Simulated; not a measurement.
# Ionisation potential and electron affinity of SnSe2/SnSe2 (1T bilayer)

How far do hybrids and GW move each band edge of SnSe2/SnSe2 (1T bilayer) on an absolute scale?

Program: an electronic-structure code. Level of theory: density functionals and G0W0, plane waves, PAW, Coulomb interaction cut off across the vacuum. Results are calculated unless marked as measured.

### Step 1. Starting point

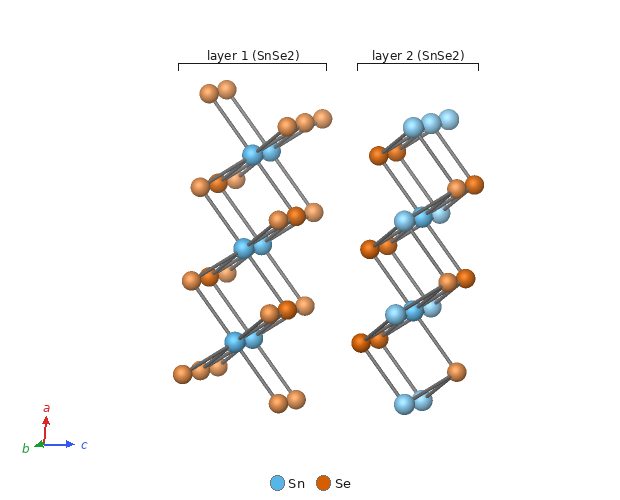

The cell as given, from the side, with the c axis across the page (tin blue, selenium orange). 2×1×1 cells are drawn. Some periodic images of atoms are drawn too.

The cell holds 6 atoms: 2 Sn and 4 Se. Cell: a = 3.831 Å, b = 3.831 Å, c = 42.000 Å, α = 90.0°, β = 90.0°, γ = 120.0°. Regions: layer 1 (SnSe2), 3 atoms (1 Sn and 2 Se); layer 2 (SnSe2), 3 atoms (1 Sn and 2 Se). Vacuum lies along c.

The structure was relaxed with PBE-D3(BJ). In the band run's own cell and settings the largest force is 0.09 eV/Å. The runs that relaxed it are not among those shown. The Coulomb interaction is cut off across the vacuum.

### Step 2. PBE, 6×6×1 mesh

The cheap functional maps the bands first; the places of the edges decide which points the dearer methods must see.

This step: DFT, PBE, plane waves, PAW; PAW set soft_1.

File input.yaml:

```yaml
crystal:
  lattice:
    - [3.831197369, 0.0, 0.0]
    - [-1.9155986845, 3.3179142485, 0.0]
    - [0.0, 0.0, 42.0]
  atoms:
    - { symbol: Sn, position: [0.0, 0.0, 0.4259451753] }
    - { symbol: Se, position: [0.3333333333, 0.6666666667, 0.4639035979] }
    - { symbol: Se, position: [0.6666666667, 0.3333333333, 0.3879572169] }
    - { symbol: Sn, position: [0.3333333333, 0.6666666667, 0.5740548247] }
    - { symbol: Se, position: [0.6666666667, 0.3333333333, 0.6120427831] }
    - { symbol: Se, position: [0.0, 0.0, 0.5360964021] }
  periodic: [true, true, false]
kpoints:
  mp_grid: { grid: [6, 6, 1] }
  band_path:
    path:
      - [0, 0, 0]
      - [0.5, 0, 0]
      - [0.3333333333333, 0.3333333333333, 0]
      - [0, 0, 0]
    npoints: 10
hamiltonian:
  xc: pbe
  pseudopotentials: { kind: paw, paw: { folder: soft_1 } }
scf:
  occupations: { method: fermi_dirac, width: 0.02 }
  n_extra_bands: 6
output:
  eigenvalues: true
  forces: true
  stress: true
  write_density: true
  write_potential: true
  elf: true
  volumetric_format: npy
```

On the command line:

```sh
dft run input.yaml --threads 4 --pin off --max-ram 17510MiB --backend cpu --events-out ev --progress --plain --runs-dir out
```

Numbers of over 12 decimals in the logs are rounded to 6 here.

What it wrote:

```text
scf.n_extra_bands = 6 over 46 filled bands (N_el = 92.0): the run solves 52 bands
Engine: dft, x86_64-unknown-linux-gnu
Pseudopotentials: kind: paw
Pseudopotential: Sn, paw, valence charge 14, recommended cutoff 420 eV (normal), soft_1/Sn.paw
Pseudopotential: Se, paw, valence charge 16, recommended cutoff 420 eV (normal), soft_1/Se.paw
Functional definition: PBE
  parameter kappa = 0.804
  parameter beta = 0.066725
  exchange = pbe_x(kappa = kappa, mu = beta*pi^2/3)
  correlation = pbe_c(beta = beta)
Crystal: 6 atoms, lattice volume = 533.887 Å³
Basis set: ecut = 420 eV, 10413 PW (Γ), exchange–correlation on 54×54×576 points (8 copies of the dense FFT grid, shifted against one another)
Bands: 52, of which v1, the nominal top of the filled ones, is band 46 counted from 1 (45 counted from 0)
Symmetry: 12 space group operations
Space group: P-3m1 (ITA 164), of the structure as read, at distance tolerance 8.1e-5 Å
k-points: 7 of 36
Non-local potential: Sn, projectors of the file, l = 0: 2, l = 1: 2, l = 2: 2, l = 3: 1
Non-local potential: Se, projectors of the file, l = 0: 2, l = 1: 2, l = 2: 3, l = 3: 1
PAW form: soft (Blöchl's): semilocal exchange-correlation on the pseudo side does not see the compensation charge
PAW one-centre angular grid: Sn, 590 points (default); XC on 64 Gauss nodes
PAW one-centre angular grid: Se, 590 points (default); XC on 64 Gauss nodes
Initial density: superposition of atomic densities (neutral atoms: chi_scale 0, normalization atom)
Initial wavefunctions: pseudopotential atomic-orbital guess
Functional: x = pbe(κ = 0.804, μ = 0.219515), c = pbe(β = 0.066725)
iter 1 solved again at ethr=2.24e-3 eV; its pass at ethr=3.10e-3 eV (dr2=2.06e0 eV) is discarded
SCF iter   1: F=—  HF=-33927.437216 eV  |F-HF|=—  |Δ(HF+E_count)|=         —  Δρ=1.61e-2  dr2=2.07e0  ethr=2.24e-3  ⟨swp⟩=1.6  Hψ=2436  notcnv=0
preconditioner: auto → Resta (q_TF=auto, 2.035 Å⁻¹)  ε∞=1.6  [insulator: Δε(μ)=0.803 eV  Ē_g=14.679 eV  σ=0.020 eV  W_gap=1.00  n_scr=80 (ndim 8)  ℏωp=11.6 eV  f_vac=0.692  D(μ)=0.00/eV (n_scr^D=0)  ε∞_Penn≈1.6  vacuum switching on, ρ_ref=1.6e-2 e/Å³]
SCF iter   2: F=—  HF=-33926.911223 eV  |F-HF|=—  |Δ(HF+E_count)|=   5.26e-1  Δρ=7.09e-3  dr2=2.71e-1  ethr=2.24e-3  ⟨swp⟩=4.1  Hψ=668  notcnv=0
SCF iter   3: F=—  HF=-33926.880332 eV  |F-HF|=—  |Δ(HF+E_count)|=   3.09e-2  Δρ=3.59e-3  dr2=5.75e-2  ethr=2.94e-4  ⟨swp⟩=3.9  Hψ=655  notcnv=0  defer=11
SCF iter   4: F=—  HF=-33926.880150 eV  |F-HF|=—  |Δ(HF+E_count)|=   1.82e-4  Δρ=8.71e-4  dr2=1.35e-2  ethr=6.25e-5  ⟨swp⟩=3.6  Hψ=583  notcnv=0  defer=11
SCF iter   5: F=—  HF=-33926.884199 eV  |F-HF|=—  |Δ(HF+E_count)|=   4.05e-3  Δρ=8.68e-4  dr2=4.72e-2  ethr=1.47e-5  ⟨swp⟩=3.9  Hψ=630  notcnv=0  defer=11  recentre
SCF iter   6: F=—  HF=-33926.879580 eV  |F-HF|=—  |Δ(HF+E_count)|=   4.62e-3  Δρ=3.79e-4  dr2=2.35e-3  ethr=1.47e-5  ⟨swp⟩=3.6  Hψ=487  notcnv=0  defer=11
SCF iter   7: F=—  HF=-33926.879584 eV  |F-HF|=—  |Δ(HF+E_count)|=   3.38e-6  Δρ=9.21e-5  dr2=1.32e-4  ethr=2.56e-6  ⟨swp⟩=2.1  Hψ=452  notcnv=0  defer=11
SCF iter   8: F=—  HF=-33926.879600 eV  |F-HF|=—  |Δ(HF+E_count)|=   1.65e-5  Δρ=3.09e-5  dr2=7.00e-6  ethr=1.43e-7  ⟨swp⟩=3.3  Hψ=629  notcnv=0  defer=11
SCF iter   9: F=—  HF=-33926.879676 eV  |F-HF|=—  |Δ(HF+E_count)|=   7.61e-5  Δρ=2.52e-5  dr2=4.78e-6  ethr=7.61e-9  ⟨swp⟩=3.1  Hψ=736  notcnv=0  defer=11
SCF iter  10: F=—  HF=-33926.879675 eV  |F-HF|=—  |Δ(HF+E_count)|=   1.21e-6  Δρ=1.27e-5  dr2=1.27e-6  ethr=5.20e-9  ⟨swp⟩=2.0  Hψ=499  notcnv=0  defer=11
SCF iter  11: F=-33926.879674 eV  HF=-33926.879675 eV  |F-HF|=5.03e-8  |Δ(HF+E_count)|=   3.84e-7  Δρ=2.92e-6  dr2=5.80e-8  ethr=1.09e-10  ⟨swp⟩=22.4  Hψ=3780  notcnv=0
SCF 1 converged in 11 iterations: F = -33926.879674 eV  dr2 = 5.80e-8
[...]
NSCF: frozen V_eff on 31 k-points
SCF converged after 11 iterations
Free energy (F): -33926.879674 eV
Harris-Foulkes:  -33926.879675 eV  (|F-HF|=5.03e-8)
Internal energy: -33926.879674 eV  (E = F + TS)
E sigma→0 (E₀):  -33926.879674 eV
Entropy (-TS):   -0.000001 eV (-0.000 meV/atom)
Fermi energy:    -5.696368 eV
--- Per-component energies (eV) ---
  E_band       = -2999.628802
  E_kinetic    = 779.064365
  E_local      = -408931.343780  (includes V_loc(G=0)·N_el)
  E_nonlocal   = -1127.309664
  E_hartree    = 204103.094764
  E_xc         = -590.474662
  E_vxc        = -520.082879  (∫ρ·V_xc dr)
  E_paw        = -17263.535502  (= ΣΔE_a)
  E_vpaw       = -1406.206131  (= ΣTr[D̂ρ^β])
  E_aug_tail   = -0.000944  (compensation charges beyond the density's cutoff)
  E_ewald      = 189103.625748
  E_smearing   = -0.000001  (= −TS)
  E_closure    = 0.000000  (closes the sum)
  Σ components = -33926.879674   (vs F -33926.879674, Δ=0.00e0)
--- Forces (eV/Å), atoms counted from 1 ---
  atom   1  Sn    -0.00000000    -0.00000000    -0.05611808
  atom   2  Se     0.00000000     0.00000000    -0.01868590
  atom   3  Se    -0.00000000    -0.00000000    -0.09396135
  atom   4  Sn     0.00000000     0.00000000     0.05611808
  atom   5  Se     0.00000000     0.00000000     0.09396135
  atom   6  Se     0.00000000    -0.00000000     0.01868590
  max |Σ_I F_I| component: 1.04e-17 eV/Å
--- 2D stress c σ (N/m, compression-positive) ---
        2.378259       0.000000       0.000000
       -0.000000       2.378259       0.000000
        0.000000       0.000000       0.000000
  P = ½ c Tr σ = 2.3783 N/m
--- Band table (eV; the first three rows and the last of 7) ---
  k-point 0: bands = [... 42 lower, -6.1145, -6.1145, -6.0352, -6.0352, -4.6527, -3.8416, -2.8680, -2.8419, ... 2 higher]
  k-point 1: bands = [... 42 lower, -7.0792, -6.3671, -6.0829, -5.9459, -3.7804, -3.7099, -2.2356, -1.8659, ... 2 higher]
  k-point 2: bands = [... 42 lower, -7.0457, -6.3735, -6.3202, -6.1271, -4.8707, -4.5304, -1.9718, -1.6464, ... 2 higher]
  k-point 6: bands = [... 42 lower, -7.0156, -6.9162, -6.9162, -6.7159, -4.1377, -4.1377, -1.2243, -0.7821, ... 2 higher]
```

The job ended after 5.7 s (4 threads of AMD EPYC 9R14 (Zen 4), shared host; peak memory 1.3 GiB; 21 s of CPU time).

Numbers from this step:

- filled bands: 46
- gap: 0.4792 eV
- valence top at: k = (0.150, 0.000, 0.000)
- conduction bottom at: M
- least direct gap: 0.7801 eV
- cell height: 42 Å
- thickness between outer atoms: 9.412 Å
- ionisation potential (top face): 5.940 eV
- electron affinity (top face): 5.461 eV

The gap is indirect, with the least direct gap 0.30 eV higher.

The planar mean of the electrostatic potential energy oscillates, so the rows of the table below give means over windows of 1 Å about each position, cut where the curve ends. Its maxima inside the range that stand out by 2 % of the span (Å: eV): -3.1: -10.4, 0.0: -0.909, 3.1: -10.4. Its minima: -3.6: -11.2, -2.6: -11.3, 2.6: -11.3, 3.6: -11.2.

Planar mean of the electrostatic potential energy against height above the sheet's middle; means over each step:

| height above the sheet's middle (Å) | planar mean of the electrostatic potential energy (eV) |
| --- | --- |
| -9 | -2.0e-4 |
| -8 | -0.00361 |
| -7 | -0.0674 |
| -6 | -1.31 |
| -5 | -6.23 |
| -4 | -9.69 |
| -3 | -10.8 |
| -2 | -8.82 |
| -1 | -5.38 |
| 0 | -1.35 |
| 1 | -5.38 |
| 2 | -8.82 |
| 3 | -10.8 |
| 4 | -9.69 |
| 5 | -6.23 |
| 6 | -1.31 |
| 7 | -0.0674 |
| 8 | -0.00361 |
| 9 | -2.0e-4 |

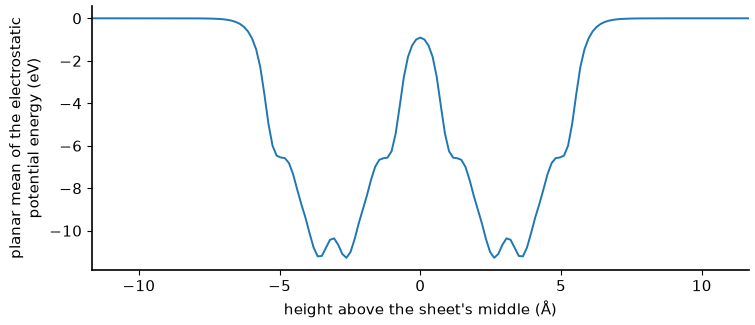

Planar mean of the electrostatic potential energy, plotted against height above the sheet's middle.

### Step 3. HSE06, 6×6×1 mesh

HSE06 mixes in a quarter of exact exchange at short range. Exchange couples all pairs of k points, which makes a full band path dear, so levels are read on the mesh and at chosen points.

This step: DFT, HSE06, plane waves, PAW; PAW set soft_1.

input.yaml: that of step 2 with these lines changed.

```diff
@@ -17,12 +17,12 @@
     path:
-      - [0, 0, 0]
-      - [0.5, 0, 0]
-      - [0.3333333333333, 0.3333333333333, 0]
-      - [0, 0, 0]
-    npoints: 10
+      - [0.0, 0.0, 0.0]
+      - [0.5, 0.0, 0.0]
+      - [0.3333333333, 0.3333333333, 0.0]
+      - [0.15, 0.0, 0.0]
+    npoints: 1
 hamiltonian:
-  xc: pbe
+  xc: hse06
   pseudopotentials: { kind: paw, paw: { folder: soft_1 } }
 scf:
-  occupations: { method: fermi_dirac, width: 0.02 }
+  occupations: { method: fixed }
   n_extra_bands: 6
@@ -30,7 +30 @@
   eigenvalues: true
-  forces: true
-  stress: true
-  write_density: true
-  write_potential: true
-  elf: true
-  volumetric_format: npy
```

What it wrote:

```text
[...]
davidson cushion auto → on  (no smearing: the cushion is to keep the highest requested band from converging to the state above it; pin scf.eigensolver.cushion to override)
Crystal: 6 atoms, lattice volume = 533.887 Å³
Basis set: ecut = 420 eV, 10413 PW (Γ)
Bands: 52, of which v1, the nominal top of the filled ones, is band 46 counted from 1 (45 counted from 0)
Symmetry: 12 space group operations
[...]
k-points: 7 of 36
[...]
SCF iter   8: F=-33926.885144 eV  HF=-33926.885142 eV  |F-HF|=1.79e-6  |Δ(HF+E_count)|=   5.97e-6  Δρ=3.13e-5  dr2=2.40e-6  ethr=1.12e-7  ⟨swp⟩=4.0  Hψ=947  notcnv=0
SCF 1 stopped early in 8 iterations: F = -33926.885144 eV  dr2 = 2.40e-6
[...]
NSCF: frozen V_eff on 4 k-points
hybrid SCF converged: 2 outer / 9 inner (+8 warm-up), last move |dexx| = 3.71e-6 eV, tail = 2.47e-7 eV
Stability not checked: this state was not tested for a lower state beside it, because the functional holds exact exchange (a hybrid, or Hartree-Fock), whose exchange loop this test does not read (fock_operator; see scf.lower_state_search)
Free energy (F): -33941.125637 eV
Frozen-core exchange: fock
[...]
Internal energy: -33941.125637 eV  (E = F + TS)
E sigma→0 (E₀):  -33941.125637 eV
Fermi energy:    -6.482465 eV
[...]
--- Band table (eV; the first three rows and the last of 7) ---
  k-point 0: bands = [... 42 lower, -6.6661, -6.6661, -6.5768, -6.5768, -4.4622, -3.6296, -2.5990, -2.5831, ... 2 higher]
  k-point 1: bands = [... 42 lower, -7.7380, -6.9723, -6.6311, -6.4825, -3.5635, -3.4899, -1.9415, -1.5426, ... 2 higher]
  k-point 2: bands = [... 42 lower, -7.7219, -6.9859, -6.8909, -6.6835, -4.7444, -4.3790, -1.6620, -1.3218, ... 2 higher]
  k-point 6: bands = [... 42 lower, -7.6672, -7.5548, -7.5548, -7.3539, -3.9392, -3.9392, -0.9034, -0.3988, ... 2 higher]
  the weakly bound empty levels are not read free of the cell's end (exact_exchange)
```

Run time: 2.6 min. Hardware: 4 threads; peak memory 9 GiB; 9.6 min of CPU time.

Numbers from this step:

- gap: 1.092 eV
- valence top at: k = (0.150, 0.000, 0.000)
- conduction bottom at: M
- least direct gap: 1.427 eV
- cell height: 42 Å
- thickness between outer atoms: 9.412 Å
- ionisation potential (top face): 6.476 eV
- electron affinity (top face): 5.384 eV
- exact-exchange fraction: 0.25

The gap stands +0.61 eV against PBE.

### Step 4. G0W0@PBE, 364 bands, 6×6×1 mesh

Now the one-shot GW correction: screening in the RPA, then the self-energy of the levels asked for. This step takes PAW set soft_1 files.

This step: G0W0 on PBE, plane waves, PAW; PAW set soft_1.

input.yaml: that of step 3 with these lines changed.

```diff
@@ -15,11 +15,4 @@
   mp_grid: { grid: [6, 6, 1] }
-  band_path:
-    path:
-      - [0.0, 0.0, 0.0]
-      - [0.5, 0.0, 0.0]
-      - [0.3333333333, 0.3333333333, 0.0]
-      - [0.15, 0.0, 0.0]
-    npoints: 1
 hamiltonian:
-  xc: hse06
+  xc: pbe
   pseudopotentials: { kind: paw, paw: { folder: soft_1 } }
@@ -27,4 +20,7 @@
   occupations: { method: fixed }
-  n_extra_bands: 6
-output:
-  eigenvalues: true
+gw:
+  n_empty_bands: 318
+  ecut_chi: 41
+  qp_bands: [v2, c2]
+  qp_kpoints: band_edges
+  screening: { model: contour_deformation }
```

What it wrote:

```text
[...]
Crystal: 6 atoms, lattice volume = 533.887 Å³
Basis set: ecut = 420 eV, 10413 PW (Γ)
Bands: 56, of which v1, the nominal top of the filled ones, is band 46 counted from 1 (45 counted from 0)
Symmetry: 12 space group operations
[...]
k-points: 7 of 36
[...]
1    48     -3.7098   -11.8194    -2.8679   -15.4763  0.7364    -2.8972    -2.9209  root
[...]
6    45     -6.9162   -16.7318     2.2951   -14.2231  0.7027    -7.1320    -7.1297  root
     6    46     -6.7159   -17.0055     2.2922   -14.4981  0.7024    -6.9320    -6.9310  root
     6    47     -4.1376   -11.2908    -2.8309   -14.8566  0.7357    -3.3815    -3.4026  root
     6    48     -4.1376   -11.2908    -2.8309   -14.8566  0.7357    -3.3815    -3.4026  root
[key lines of the parts left out:]
SCF converged after 10 iterations
Free energy (F): -33926.879710 eV
Fermi energy:    -5.945799 eV
```

The job ended after 95 s (4 threads; peak memory 3 GiB; 5.9 min of CPU time).

Numbers from this step:

```
bands summed                                 : 364
plane waves in the screening matrix          : 259
G0W0 gap on the mesh                         : 1.162 eV
k of the valence top                         : 0, 0.1667, 0
k of the conduction bottom                   : 0, -0.5, 0
starting gap on the mesh                     : 0.4850 eV
least direct G0W0 gap on the computed points : 1.502 eV
```

The gap on the mesh goes from 0.48 eV to 1.16 eV, a correction of +0.68 eV. Between the two edge states, bare exchange in place of the xc potential would open the gap by 4.96 eV, and correlation takes back 4.28 eV.

### Step 5. G0W0@PBE, 833 bands, 6×6×1 mesh

Another rung: the empty bands reach about as high as the screening cutoff, so the two stay in balance.

input.yaml: that of step 4 with these lines changed.

```diff
@@ -20,5 +20,6 @@
   occupations: { method: fixed }
+  convergence: { dr2_threshold: 1.0e-10 }
 gw:
-  n_empty_bands: 318
-  ecut_chi: 41
+  n_empty_bands: 787
+  ecut_chi: 75.0
   qp_bands: [v2, c2]
```

What it wrote:

```text
[...]
Crystal: 6 atoms, lattice volume = 533.887 Å³
Basis set: ecut = 420 eV, 10413 PW (Γ)
Bands: 56, of which v1, the nominal top of the filled ones, is band 46 counted from 1 (45 counted from 0)
Symmetry: 12 space group operations
[...]
k-points: 7 of 36
[...]
1    48     -3.7099   -11.8194    -3.1823   -15.4763  0.7319    -3.2273    -3.2353  root
[...]
6    45     -6.9162   -16.7318     2.0537   -14.2231  0.6971    -7.3822    -7.3712  root
     6    46     -6.7159   -17.0055     2.0401   -14.4981  0.6969    -7.1924    -7.1832  root
     6    47     -4.1377   -11.2908    -3.1241   -14.8566  0.7309    -3.6895    -3.6960  root
     6    48     -4.1377   -11.2908    -3.1241   -14.8566  0.7309    -3.6895    -3.6960  root
[key lines of the parts left out:]
SCF converged after 13 iterations
Free energy (F): -33926.879710 eV
Fermi energy:    -5.945862 eV
```

Run time: 11 min. Hardware: 4 threads; peak memory 7.6 GiB.

Numbers from this step:

```yaml
bands_summed: 833
plane_waves_in_the_screening_matrix: 797
g0w0_gap_on_the_mesh: 1.198 eV
k_of_the_valence_top: 0, 0.1667, 0
k_of_the_conduction_bottom: 0, -0.5, 0
starting_gap_on_the_mesh: 0.4850 eV
least_direct_g0w0_gap_on_the_computed_points: 1.519 eV
```

Against the run with 6×6×1 mesh, 318 empty bands, screening to 41 eV, PAW set soft_1 files, the gap moves by +0.04 eV.

### Step 6. Edges on one scale

Energies in eV below the vacuum level of the top face. Times are wall times on 4 threads of AMD EPYC 9R14 (Zen 4), shared host, good to a factor of about two.

| level | mesh | ionisation potential | electron affinity | difference | time |
| --- | --- | --- | --- | --- | --- |
| PBE | 6×6×1 | 5.94 | 5.46 | 0.48 | 5.7 s |
| HSE06 | 6×6×1 | 6.48 | 5.38 | 1.09 | 2.6 min |
| G0W0@PBE, 364 bands | 6×6×1 | 6.04 | 4.88 | 1.16 | 95 s |
| G0W0@PBE, 833 bands | 6×6×1 | 6.34 | 5.14 | 1.20 | 11 min |

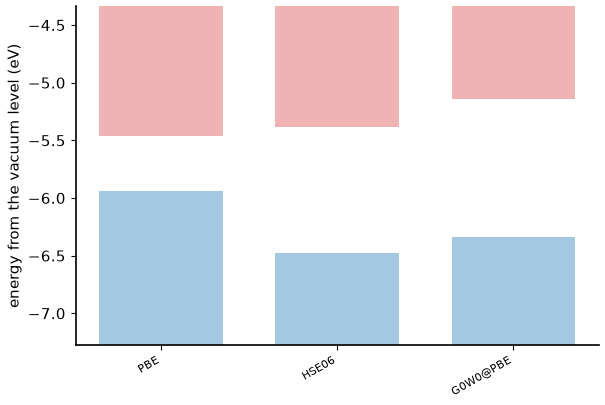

Valence (lower) and conduction (upper) bands against the vacuum level.

### Step 7. Outcome

| Property | Result |
| --- | --- |
| PBE | IP 5.94 eV, EA 5.46 eV |
| HSE06 | IP 6.48 eV, EA 5.38 eV |
| G0W0@PBE, 833 bands (short of the band limit) | IP 6.34 eV, EA 5.14 eV |
| estimated G0W0 limit | IP 6.56 eV, EA 5.34 eV |
| known limits | not at the basis limit; coarse mesh for a sheet; no spin-orbit coupling |

**Reading.** From 364 to 833 bands the ionisation potential grows by +0.30 eV while the gap changes by +0.04 eV. A line in one over the bands estimates limits of 6.56 eV and 5.34 eV. Against PBE, G0W0 at that limit moves the valence edge by −0.62 eV and the conduction edge by +0.12 eV. Absolute G0W0 levels, the valence edge above all, usually converge more slowly with bands than the gap, and all values hold for this one mesh. The mesh in the plane is coarse for a sheet; gap and any exciton binding can still move on denser ones. The many-body steps are scalar-relativistic: spin-orbit coupling is not in them.

[Paths, hosts, dates, memory and timing lines, banners, echoed tables and standing remarks are left out of the program output.]

[Logs are printed without paths, hosts, clocks, repeated set-up lines and the standing remarks that a program may print on its own settings, such as how far it seeks lower states.]

[Runs of the session that timed out or met a known fault of the program may be left out.]

[Cells called generated may have been cut or substituted from an entry of the Crystallography Open Database or the Materials Project.]

[Hosts, paths, dates, database ids (printed as entryN), source tags and the programs' standing remarks are cut or masked in the printed files.]
